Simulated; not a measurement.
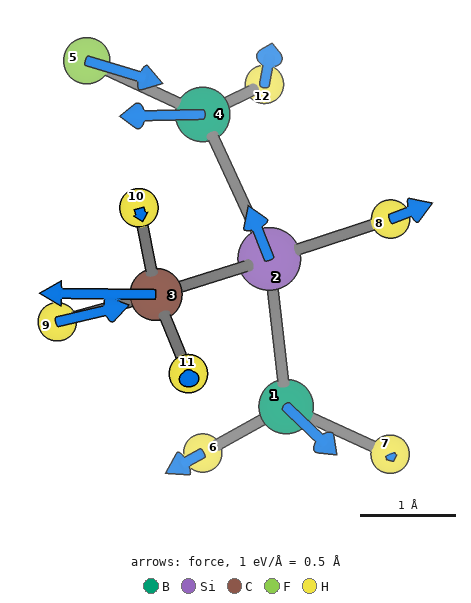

Starting geometry of CH7B2FSi (coarse preliminary run) with the computed forces as blue arrows. A ball-and-stick model, seen from a free direction.

The start comes from a force field.

These are results of RKS PBE-D4/def2-SVP, not measurements. Settings: force threshold 0.03 eV/Å; at most 200 steps.

Question: What follows when this structure is relaxed?

Answer: It isn't relaxed: the largest force vector, on C3, is 2.48 eV/Å. The final displacements have little in common with the starting forces (cosine between the two patterns 0.14). H7 moves most after the best rigid fit: 0.87 Å. Largest moves by element: H 0.87 Å, F 0.54 Å, C 0.18 Å, B 0.15 Å, Si 0.15 Å. Some distances before and after: B1–Si2 1.889 → 1.997 Å, C3–H9 1.176 → 1.109 Å, Si2–H8 1.460 → 1.512 Å, Si2–C3 1.851 → 1.901 Å. Bond angles that change, for instance: B1–Si2–B4 110.1° → 98.6°, B1–Si2–C3 107.9° → 116.6°, F5–B4–H12 124.1° → 116.6°. Among other motions, groups turn about B1–Si2 by about 40°, Si2–B4 by about 20°. After 10 geometry steps the energy has fallen by 0.526 eV. The largest force component goes from 2 to 0.017 eV/Å.

Cost: the run behind this (12 atoms in its input) took 16 s of wall time on 4 threads of Arm Neoverse V1. The command was `dft run in.yaml --threads 4 --pin off --events-out ev --progress --plain --max-ram 10444MiB`. The host was shared, so the time is rough. The program was a development build.
